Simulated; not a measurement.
# C₄H₄: an energy map over two coordinates

Aim: map the energy of C4H4, SMILES C#CC=C over two coordinates, and find its wells, ridges and stiffness.

Program: an electronic-structure code. Level of theory: RHF-MP2, frozen core/def2-TZVP. These are calculated values, not measurements.

## (1) Starting geometry

8 atoms, charge 0, spin multiplicity 1.

Atoms are counted from 1 here; the program's logs count them from 0.

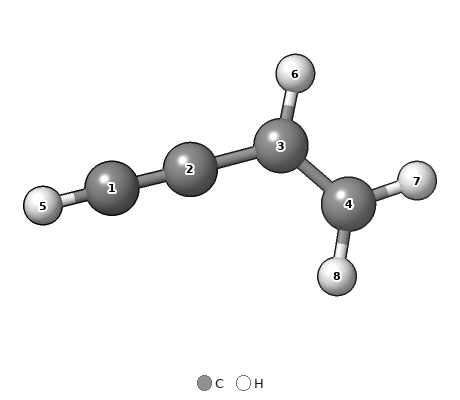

As it starts; carbon grey, hydrogen white; atoms are numbered from 1 in the order of the file.

As a file:

```xyz
8
C4H4
C    -1.0900    1.6019   -0.9117
C    -0.3308    0.8414   -0.3204
C     0.5678   -0.0170    0.3745
C     0.4628   -1.3653    0.4296
H    -1.7657    2.2629   -1.4361
H     1.4048    0.4801    0.8992
H     1.1985   -1.9629    0.9884
H    -0.3551   -1.8983   -0.0790
```

This geometry comes from a loose relaxation at PBE in a small basis, which is not shown.

## (2) Relaxing the molecule

input.yaml reads:

```yaml
crystal:
  periodic: [false, false, false]
  atoms:
    - { symbol: C, position_ang: [-1.090037, 1.601925, -0.911738] }
    - { symbol: C, position_ang: [-0.330768, 0.841429, -0.320407] }
    - { symbol: C, position_ang: [0.567778, -0.016962, 0.374499] }
    - { symbol: C, position_ang: [0.462765, -1.365319, 0.429615] }
    - { symbol: H, position_ang: [-1.765691, 2.262882, -1.436148] }
    - { symbol: H, position_ang: [1.404799, 0.480078, 0.899235] }
    - { symbol: H, position_ang: [1.19847, -1.962944, 0.988394] }
    - { symbol: H, position_ang: [-0.355117, -1.898289, -0.07905] }
basis:
  gaussian: { orbitals: def2-TZVP }
hamiltonian:
  xc: hf
output:
  forces: true
correlation:
  method: mp2
relax:
  f_tol: 0.003
  max_steps: 120
```

On the command line:

```console
> dft run input.yaml --threads 1 --pin off --max-ram 2560MiB --backend cpu --events-out ev --progress --plain --runs-dir out
```

Output:

```text
Warning: RAYON_NUM_THREADS=1 ignored (pool sized by the plan → 1); use --threads N
The last accepted step is kept in <dir> (removed where the run ends without a failure and the disk answers)
Engine: dft, aarch64-unknown-linux-gnu
Functional definition: HF
  exchange = exact_x
  correlation = 0
these checks for a lower state are left out or cut short: cluster_reference
1095 factors; integrals over basis functions are off by at most 2.4e-4 eV
mean field evaluation 1: about -4181.6249 eV, gradient 2.8e1 eV
mean field evaluation 2: about -4181.6265 eV, gradient 2.8e1 eV
mean field evaluation 4: about -4184.0316 eV, gradient 3.4e0 eV
mean field evaluation 8: about -4184.0668 eV, gradient 1.9e-1 eV
mean field -4184.06698854 eV, -153.7616257665 hartree, gradient 2.2e-6 eV, S^2 0.000000; 0 other end points of the search recorded, 0 dependent functions left out; unrestricted orbitals would lower it
4 core orbitals not correlated: weight in the atoms' cores, before any rotation towards them, 1.000 or more for the frozen orbitals, at most 0.000 for the correlated occupied ones
reference -4184.06698854 eV, -153.7616257665 hartree; 10, 10 occupied and 134, 134 virtual orbitals, 1095 factors
second order -16.75881033 eV of doubles, -0.00000000 eV of singles
the calculation of the forces begins
relax step   1: F+E_penalty+E_count = -4200.82579888 eV  Δ(F+E_penalty+E_count) = +0.000e0 eV  max|allowed force component| = 5.359e-1 eV/Å  Δτ_max = 0.0000 Å  (41 SCF iters, accepted)
these checks for a lower state are left out or cut short: starts, cluster_reference, orbital_swaps, neighbouring_geometries, increment
1095 factors; integrals over basis functions are off by at most 2.4e-4 eV
mean field evaluation 16: about -4184.1643 eV, gradient 5.9e-3 eV
mean field -4184.16538161 eV, -153.7652416452 hartree, gradient 2.3e-6 eV, S^2 0.000000; 0 other end points of the search recorded, 0 dependent functions left out; unrestricted orbitals would lower it
4 core orbitals not correlated: weight in the atoms' cores, before any rotation towards them, 1.000 or more for the frozen orbitals, at most 0.000 for the correlated occupied ones
reference -4184.16538161 eV, -153.7652416452 hartree; 10, 10 occupied and 134, 134 virtual orbitals, 1095 factors
second order -16.69278758 eV of doubles, -0.00000000 eV of singles
the calculation of the forces begins
relax step   2: F+E_penalty+E_count = -4200.85816919 eV  Δ(F+E_penalty+E_count) = -3.237e-2 eV  max|allowed force component| = 2.265e-1 eV/Å  Δτ_max = 0.0273 Å  (38 SCF iters, accepted)
these checks for a lower state are left out or cut short: starts, cluster_reference, orbital_swaps, neighbouring_geometries, increment
1095 factors; integrals over basis functions are off by at most 2.3e-4 eV
mean field -4184.18218374 eV, -153.7658591119 hartree, gradient 2.3e-6 eV, S^2 0.000000; 0 other end points of the search recorded, 0 dependent functions left out; unrestricted orbitals would lower it
4 core orbitals not correlated: weight in the atoms' cores, before any rotation towards them, 1.000 or more for the frozen orbitals, at most 0.000 for the correlated occupied ones
reference -4184.18218374 eV, -153.7658591119 hartree; 10, 10 occupied and 134, 134 virtual orbitals, 1095 factors
second order -16.67829994 eV of doubles, -0.00000000 eV of singles
the calculation of the forces begins
mean field evaluation 32: about -4184.1822 eV, gradient 2.3e-6 eV
relax step   3: F+E_penalty+E_count = -4200.86048368 eV  Δ(F+E_penalty+E_count) = -2.314e-3 eV  max|allowed force component| = 4.877e-2 eV/Å  Δτ_max = 0.0118 Å  (37 SCF iters, accepted)
these checks for a lower state are left out or cut short: starts, cluster_reference, orbital_swaps, neighbouring_geometries, increment
1095 factors; integrals over basis functions are off by at most 2.3e-4 eV
mean field -4184.18298996 eV, -153.7658887399 hartree, gradient 2.2e-6 eV, S^2 0.000000; 0 other end points of the search recorded, 0 dependent functions left out; unrestricted orbitals would lower it
4 core orbitals not correlated: weight in the atoms' cores, before any rotation towards them, 1.000 or more for the frozen orbitals, at most 0.000 for the correlated occupied ones
reference -4184.18298996 eV, -153.7658887399 hartree; 10, 10 occupied and 134, 134 virtual orbitals, 1095 factors
second order -16.67759423 eV of doubles, -0.00000000 eV of singles
the calculation of the forces begins
relax step   4: F+E_penalty+E_count = -4200.86058419 eV  Δ(F+E_penalty+E_count) = -1.005e-4 eV  max|allowed force component| = 2.840e-2 eV/Å  Δτ_max = 0.0087 Å  (38 SCF iters, accepted)
these checks for a lower state are left out or cut short: starts, cluster_reference, orbital_swaps, neighbouring_geometries, increment
1095 factors; integrals over basis functions are off by at most 2.3e-4 eV
mean field -4184.18220728 eV, -153.7658599770 hartree, gradient 2.5e-6 eV, S^2 0.000000; 0 other end points of the search recorded, 0 dependent functions left out
4 core orbitals not correlated: weight in the atoms' cores, before any rotation towards them, 1.000 or more for the frozen orbitals, at most 0.000 for the correlated occupied ones
reference -4184.18220728 eV, -153.7658599770 hartree; 10, 10 occupied and 134, 134 virtual orbitals, 1095 factors
second order -16.67839884 eV of doubles, -0.00000000 eV of singles
the calculation of the forces begins
relax step   5: F+E_penalty+E_count = -4200.86060612 eV  Δ(F+E_penalty+E_count) = -2.193e-5 eV  max|allowed force component| = 1.652e-2 eV/Å  Δτ_max = 0.0025 Å  (32 SCF iters, accepted)
these checks for a lower state are left out or cut short: starts, cluster_reference, orbital_swaps, neighbouring_geometries, increment
1095 factors; integrals over basis functions are off by at most 2.3e-4 eV
mean field -4184.18213915 eV, -153.7658574734 hartree, gradient 2.0e-6 eV, S^2 0.000000; 0 other end points of the search recorded, 0 dependent functions left out; unrestricted orbitals would lower it
4 core orbitals not correlated: weight in the atoms' cores, before any rotation towards them, 1.000 or more for the frozen orbitals, at most 0.000 for the correlated occupied ones
reference -4184.18213915 eV, -153.7658574734 hartree; 10, 10 occupied and 134, 134 virtual orbitals, 1095 factors
second order -16.67850043 eV of doubles, -0.00000000 eV of singles
the calculation of the forces begins
relax step   6: F+E_penalty+E_count = -4200.86063959 eV  Δ(F+E_penalty+E_count) = -3.347e-5 eV  max|allowed force component| = 2.956e-3 eV/Å  Δτ_max = 0.0022 Å  (32 SCF iters, accepted)
these checks for a lower state are left out or cut short: cluster_reference
1095 factors; integrals over basis functions are off by at most 2.3e-4 eV
mean field evaluation 64: about -4184.1774 eV, gradient 1.4e0 eV
mean field -4184.18213915 eV, -153.7658574734 hartree, gradient 2.0e-6 eV, S^2 0.000000; 1 other end points of the search recorded, 0 dependent functions left out; unrestricted orbitals would lower it
4 core orbitals not correlated: weight in the atoms' cores, before any rotation towards them, 1.000 or more for the frozen orbitals, at most 0.000 for the correlated occupied ones
reference -4184.18213915 eV, -153.7658574734 hartree; 10, 10 occupied and 134, 134 virtual orbitals, 1095 factors
second order -16.67850043 eV of doubles, -0.00000000 eV of singles
the calculation of the forces begins
Total energy: -4200.86063959 eV, -154.3787810593 hartree
Atom 0 at    -1.085936     1.580677    -0.906862 Å, force     0.000401    -0.000458     0.000403 eV/Å
Atom 1 at    -0.326285     0.833767    -0.317261 Å, force     0.001186    -0.002956     0.001014 eV/Å
Atom 2 at     0.579772    -0.014666     0.382078 Å, force     0.000897     0.001223     0.000723 eV/Å
Atom 3 at     0.458042    -1.348681     0.424768 Å, force    -0.002001     0.000585    -0.001265 eV/Å
Atom 4 at    -1.755340     2.225375    -1.425061 Å, force    -0.000293     0.000339    -0.000359 eV/Å
Atom 5 at     1.402505     0.469236     0.898848 Å, force     0.000804     0.000623     0.000450 eV/Å
Atom 6 at     1.173595    -1.949556     0.970708 Å, force     0.000061     0.002211    -0.000417 eV/Å
Atom 7 at    -0.354155    -1.853352    -0.082818 Å, force    -0.001053    -0.001567    -0.000550 eV/Å
Dipole moment:     0.037210    -0.061020     0.031253 e Å
Checks for a lower state left out: cluster_reference
```

Wall time 48 s (1 thread of Arm Neoverse V1, shared host); peak memory 0.39 GiB.

The steps of the relaxation:

```tsv
step	energy from step 1 (eV)	largest force component (eV/Å)
1	0.0000	0.5359
2	-0.0324	0.2265
3	-0.0347	0.0488
4	-0.0348	0.0284
5	-0.0348	0.0165
6	-0.0348	0.0030
```

Close pairs (by a distance rule), those that changed most:

```tsv
bond	before (Å)	after (Å)	change (Å)
C3–H6	1.106	1.085	-0.020
C4–H8	1.101	1.083	-0.018
C4–H7	1.100	1.082	-0.018
C1–H5	1.081	1.064	-0.017
C3–C4	1.354	1.340	-0.013
C1–C2	1.227	1.218	-0.009
C2–C3	1.424	1.425	+0.001
```

## (3) Plan of the scan

- angle C1–C2–C3 (carried through 180): 9 values from 140 to 220 °
- change of the bonds C2–C1, C2–C3, all alike: 9 values from −0.145 to 0.225 Å

Nothing else is relaxed (all other coordinates rigid). Energies count from the relaxed molecule at the same level. Points are written as (first, second).

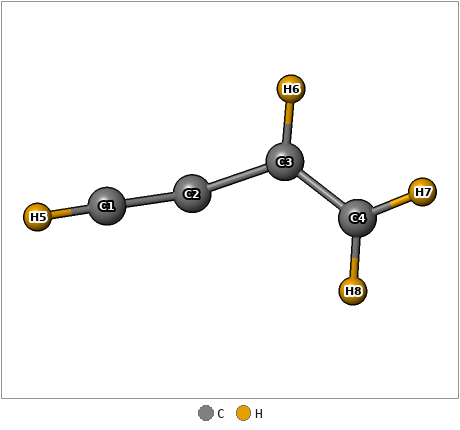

The geometry at (140°, 0.086 Å).

Of the runs on the grid, 3 are shown in the steps below; the others differ only in the two coordinates.

## (4) Grid point (180°, −0.007 Å)

input.yaml reads:

```yaml
crystal:
  periodic: [false, false, false]
  atoms:
    - { symbol: C, position_ang: [-1.076798, 1.571693, -0.915401] }
    - { symbol: C, position_ang: [-0.326285, 0.833767, -0.317261] }
    - { symbol: C, position_ang: [0.580871, -0.015954, 0.364647] }
    - { symbol: C, position_ang: [0.459446, -1.35027, 0.397748] }
    - { symbol: H, position_ang: [-1.741985, 2.212244, -1.444068] }
    - { symbol: H, position_ang: [1.407756, 0.463865, 0.878588] }
    - { symbol: H, position_ang: [1.179355, -1.955427, 0.93313] }
    - { symbol: H, position_ang: [-0.35683, -1.85093, -0.10726] }
basis:
  gaussian: { orbitals: def2-TZVP }
hamiltonian:
  xc: hf
output:
  forces: true
correlation:
  method: mp2
```

On the command line:

```console
> dft run input.yaml --threads 1 --pin off --max-ram 2560MiB --backend cpu --events-out ev --progress --plain --runs-dir out
```

Output:

```text
Warning: RAYON_NUM_THREADS=1 ignored (pool sized by the plan → 1); use --threads N
[... 4 set-up lines as earlier in the session ...]
986 factors; integrals over basis functions are off by at most 9.8e-4 eV
mean field evaluation 1: about -4181.7048 eV, gradient 2.9e1 eV
mean field evaluation 2: about -4181.7115 eV, gradient 2.9e1 eV
mean field evaluation 4: about -4184.1690 eV, gradient 3.3e0 eV
mean field evaluation 8: about -4184.2020 eV, gradient 2.6e-4 eV
mean field -4184.20199422 eV, -153.7665871335 hartree, gradient 2.2e-6 eV, S^2 0.000000; 0 other end points of the search recorded, 0 dependent functions left out; unrestricted orbitals would lower it
4 core orbitals not correlated: weight in the atoms' cores, before any rotation towards them, 1.000 or more for the frozen orbitals, at most 0.000 for the correlated occupied ones
reference -4184.20199422 eV, -153.7665871335 hartree; 10, 10 occupied and 134, 134 virtual orbitals, 986 factors
second order -16.65469088 eV of doubles, -0.00000000 eV of singles
the calculation of the forces begins
mean field evaluation 16: about -4184.1972 eV, gradient 8.4e-2 eV
Total energy: -4200.85668509 eV, -154.3786357342 hartree
Atom 0 at    -1.076798     1.571693    -0.915401 Å, force    -0.437958     0.426965    -0.329196 eV/Å
Atom 1 at    -0.326285     0.833767    -0.317261 Å, force     0.272726    -0.274781     0.144931 eV/Å
Atom 2 at     0.580871    -0.015954     0.364647 Å, force     0.149753    -0.128934     0.153565 eV/Å
Atom 3 at     0.459446    -1.350270     0.397748 Å, force     0.009986    -0.012836     0.011083 eV/Å
Atom 4 at    -1.741985     2.212244    -1.444068 Å, force    -0.001273     0.002374     0.014239 eV/Å
Atom 5 at     1.407756     0.463865     0.878588 Å, force     0.008723    -0.011798     0.009456 eV/Å
Atom 6 at     1.179355    -1.955427     0.933130 Å, force     0.001446    -0.000544    -0.004731 eV/Å
Atom 7 at    -0.356830    -1.850930    -0.107260 Å, force    -0.003403    -0.000446     0.000653 eV/Å
Dipole moment:     0.037881    -0.060939     0.025119 e Å
```

Wall time 6.1 s (1 thread of Arm Neoverse V1, shared host); peak memory 0.34 GiB.

Energy on the map's scale: 0.38 kJ/mol.

(Part 1 of 2 ends here.)
